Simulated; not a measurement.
# Sn3Ru: one candidate of a structure search, part 2 of 2

The task: take a trial cell of Sn3Ru to zero force and stress.

DFT PBE, scalar-relativistic, plane waves, PAW. Earlier steps stand in the parts before.

## 4. Spin check on a coarse mesh

input.yaml

```yaml
crystal:
  lattice:
    - [5.1484267899, 0.0, 0.0]
    - [0.0, 5.1484267899, 0.0]
    - [0.0, 0.0, 5.1484267899]
  atoms:
    - { symbol: Sn, position: [0.0, 0.5, 0.5] }
    - { symbol: Sn, position: [0.5, 0.0, 0.5] }
    - { symbol: Sn, position: [0.5, 0.5, 0.0] }
    - { symbol: Ru, position: [0.5, 0.5, 0.5], spin: 1.0 }
basis:
  ecutwfc: 420
kpoints:
  mp_grid: { grid: [4, 4, 4] }
hamiltonian:
  xc: pbe
scf:
  occupations: { method: gaussian, width: 0.1 }
  lower_state_search: "off"
output:
  forces: true
  stress: true
  eigenvalues: true
  populations: true
magnetization:
  spin_polarized: true
```

Launch:

```bash
$ dft run input.yaml --threads 1 --pin off --max-ram 2560MiB --backend cpu --events-out ev --progress --plain --runs-dir out
```

Output, cut to the lines that bear on the results:

```text
[...]
SCF converged after 36 iterations
Magnetization: 1.7197 μB (29.8599 up, 28.1401 down)
Absolute magnetization: 1.7621 μB (∫|ρ↑−ρ↓|, with the PAW one-centre terms)
Spin contamination: 0.0060 ħ² per cell (⟨S²⟩ above its minimum at these occupations)
Per-site moments (μB) at R_I (Å): [(0.07214987747692728, 1.061863025416875), (0.07214987747692708, 1.061863025416875), (0.07214987747692692, 1.061863025416875), (0.6765319148859359, 1.061863025416875)]
Free energy (F): -23950.003816 eV
[...]
E sigma→0 (E₀):  -23949.987638 eV
Entropy (-TS):   -0.032356 eV (-8.089 meV/atom)
Fermi energy:    8.031977 eV
[...]
--- Forces (eV/Å), atoms counted from 1 ---
  atom   1  Sn     0.00000000     0.00000000    -0.00000000
  atom   2  Sn     0.00000000    -0.00000000     0.00000000
  atom   3  Sn     0.00000000     0.00000000     0.00000000
  atom   4  Ru     0.00000000    -0.00000000    -0.00000000
[...]
--- Stress (GPa, compression-positive) ---
        0.636397      -0.000000       0.000000
        0.000000       0.636397       0.000000
        0.000000       0.000000       0.636397
  P = ⅓ Tr σ = 0.6364 GPa (6.364 kbar)
--- Band table (eV; the first three rows and the last of 20) ---
[...]
--- Löwdin populations: 4 sites ---
  site symbol       q [e]    m [muB]
     0     Sn     13.8864     0.3425
     1     Sn     13.8864     0.3425
     2     Sn     13.8864     0.3425
     3     Ru     16.1680     0.6753
  spilling = 0.002978 (of n_electrons = 58.000000)
```

Run time: 19 s. Hardware: 1 thread of Arm Neoverse V2, shared host; peak memory 0.41 GiB.

By site:

| atom | moment in the atom's sphere (μB) | Löwdin electrons |
| --- | --- | --- |
| Sn1 | 0.07 | 13.89 |
| Sn2 | 0.07 | 13.89 |
| Sn3 | 0.07 | 13.89 |
| Ru4 | 0.68 | 16.17 |

The Löwdin counts miss 0.17 of the 58 electrons, which the atomic orbitals do not span, so they are no charges.

The same cell is solved with trial moments on Ru. The largest site moment that stays is 0.68 μB and the cell's total 1.72 μB. The workflow keeps spin only above 0.25 μB on a site, so spin is kept from here on.

## 5. Full relaxation

The end of the coarse run is made exact in the group found at a tolerance of 0.06 Å and reduced to its primitive cell.

input.yaml

```yaml
crystal:
  lattice:
    - [5.1484267899, 0.0, 0.0]
    - [0.0, 5.1484267899, 0.0]
    - [0.0, 0.0, 5.1484267899]
  atoms:
    - { symbol: Sn, position: [0.0, 0.5, 0.5] }
    - { symbol: Sn, position: [0.5, 0.0, 0.5] }
    - { symbol: Sn, position: [0.5, 0.5, 0.0] }
    - { symbol: Ru, position: [0.5, 0.5, 0.5], spin: 0.74 }
basis:
  ecutwfc: 420
kpoints:
  mp_grid: { grid: [10, 10, 10] }
hamiltonian:
  xc: pbe
scf:
  occupations: { method: gaussian, width: 0.1 }
output:
  forces: true
  stress: true
  eigenvalues: true
  populations: true
  write_density: true
  write_potential: true
  elf: true
  volumetric_format: npy
magnetization:
  spin_polarized: true
relax:
  adjacent_minimum: "off"
  f_tol: 0.01
  max_steps: 80
  cell: { stress_tol: 0.05 }
```

Launch:

```bash
$ dft run input.yaml --threads 1 --pin off --max-ram 2560MiB --backend cpu --events-out ev --progress --plain --runs-dir out
```

Output, cut to the lines that bear on the results:

```text
Warning: RAYON_NUM_THREADS=1 ignored (pool sized by the plan → 1); use --threads N
[...]
Pseudopotentials: kind: paw
Pseudopotential: Sn, paw, valence charge 14, recommended cutoff 420 eV (normal), Sn.paw
Pseudopotential: Ru, paw, valence charge 16, recommended cutoff 420 eV (normal), Ru.paw
Functional definition: PBE
[...]
Crystal: 4 atoms, lattice volume = 136.466 Å³
Basis set: ecut = 420 eV, 2721 PW (Γ), exchange–correlation on 72×72×72 points (8 copies of the dense FFT grid, shifted against one another)
Bands: 36, of which v1, the nominal top of the filled ones, is band 29 counted from 1 (28 counted from 0)
Symmetry: 48 space group operations
Space group: Pm-3m (ITA 221), of the structure as read, at distance tolerance 5.1e-5 Å
Magnetic group: BNS 221.92 (UNI 1594), of the structure as read, at distance tolerance 5.1e-5 Å
k-points: 56 of 1000
[...]
Starting moments: Σ|m| = 0.74 μB on 1 of 4 sites
[...]
  P = ⅓ Tr σ = -0.0033 GPa (-0.033 kbar)
--- Band table (eV; the first three rows and the last of 112) ---
[...]
--- Relaxed structure (3 steps of the walk, 3 accepted, 1 SCFs on fresh bases) ---
  F+E_penalty+E_count = -23950.04897221 eV   max|allowed force component| = 2.465e-29 eV/Å   (the final SCF, on the basis selected at the relaxed cell)
  cell:  # Å, volume = 137.4038 Å³
    - [5.160196906015322, 2.246918268451775e-34, 3.209883240645393e-34]
    - [-3.209883240645395e-35, 5.160196906015322, -8.024708101613482e-36]
    - [2.5679065925163143e-34, -8.024708101613482e-36, 5.160196906015322]
  atoms:
    - { symbol: Sn, position: [-8.087465280973773e-46, 0.5, 0.5] }
    - { symbol: Sn, position: [0.5, -5.236831420380829e-47, 0.5] }
    - { symbol: Sn, position: [0.5, 0.5, -4.2529032066987017e-47] }
    - { symbol: Ru, position: [0.5, 0.5, 0.5] }
--- Löwdin populations: 4 sites ---
  site symbol       q [e]    m [muB]
     0     Sn     13.8860     0.3727
     1     Sn     13.8860     0.3727
     2     Sn     13.8860     0.3727
     3     Ru     16.1715     0.6642
  spilling = 0.002939 (of n_electrons = 58.000000)
```

Run time: 3 min. Hardware: 1 thread of Arm Neoverse V2, shared host; peak memory 0.68 GiB.

The steps of the relaxation:

```csv
step,E - E(step 1) (eV/cell),largest force component (eV/Å),pressure (GPa),volume (Å³)
1,0.0000,0.0000,0.34,136.47
2,-0.0003,0.0000,-0.19,137.93
3,-0.0007,0.0000,0.00,137.40
4,-0.0010,0.0000,0.00,137.40
```

Step 1 is the start. Step 4 repeats the geometry before it on a plane-wave basis chosen anew for that cell, so its energy need not be comparable with the rows above.

|  | before | after | change |
| --- | --- | --- | --- |
| a (Å) | 5.148 | 5.160 | +0.2 % |
| b (Å) | 5.148 | 5.160 | +0.2 % |
| c (Å) | 5.148 | 5.160 | +0.2 % |
| volume (Å³/atom) | 34.12 | 34.35 | +0.7 % |
| shortest distance (Å) | 2.574 | 2.580 | +0.2 % |
| space group (0.01 Å) | Pm-3m | Pm-3m | same |

The run keeps the 48 symmetry operations of the start, so it could not have lowered the symmetry.

Per atom:

| atom | moment in the atom's sphere (μB) | Löwdin electrons |
| --- | --- | --- |
| Sn1 | 0.08 | 13.89 |
| Sn2 | 0.08 | 13.89 |
| Sn3 | 0.08 | 13.89 |
| Ru4 | 0.67 | 16.17 |

The Löwdin counts miss 0.17 of the 58 electrons, which the atomic orbitals do not span, so they are no charges.

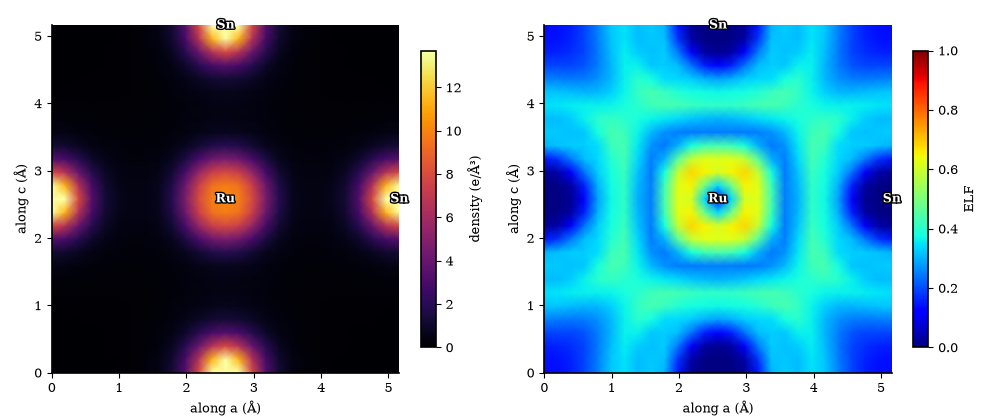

Density (left) and ELF (right) in a lattice plane of the grid's cell (edges 5.16 and 5.16 Å, at 0.500 of the third edge), which holds Sn and Ru. Only atoms in the plane are labelled; the density scale stops at 13.70 e/Å³. Both are smooth fields of the valence electrons: close to the nuclei they are not physical.

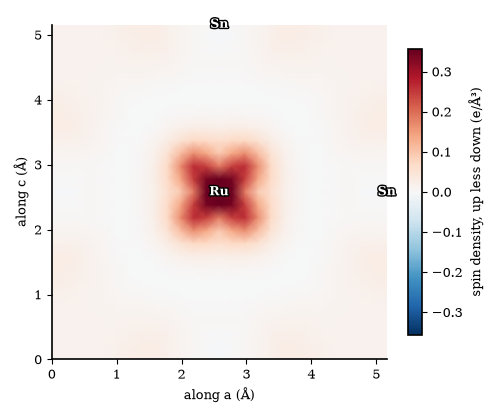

Spin density in a lattice plane of the grid's cell (edges 5.16 and 5.16 Å, at 0.500 of the third edge), which holds Sn and Ru.

## 6. Outcome

What follows sums up all 2 parts. Changes of volume or cell count from the first structure of part 1.

```
                              quantity                                                                      value
symmetry at the end (tolerance 0.05 Å)                                                space group Pm-3m (No. 221)
                     conventional cell  a = 5.160 Å, b = 5.160 Å, c = 5.160 Å, α = 90.00°, β = 90.00°, γ = 90.00°
                                volume                                                              34.35 Å³/atom
     energy over the elements, grey Sn                                                              +0.32 eV/atom
                       gap on the mesh                                                               none (metal)
                          total moment                                                               1.80 μB/cell
```

What this shows: The space group Pm-3m (No. 221) is kept, and the volume per atom grows by 30.2 % from the first guess. With a positive formation energy it can't be a ground state. No finished test with a distortion of lower symmetry is shown, so the end may be a saddle point. Other magnetic orders were not searched.
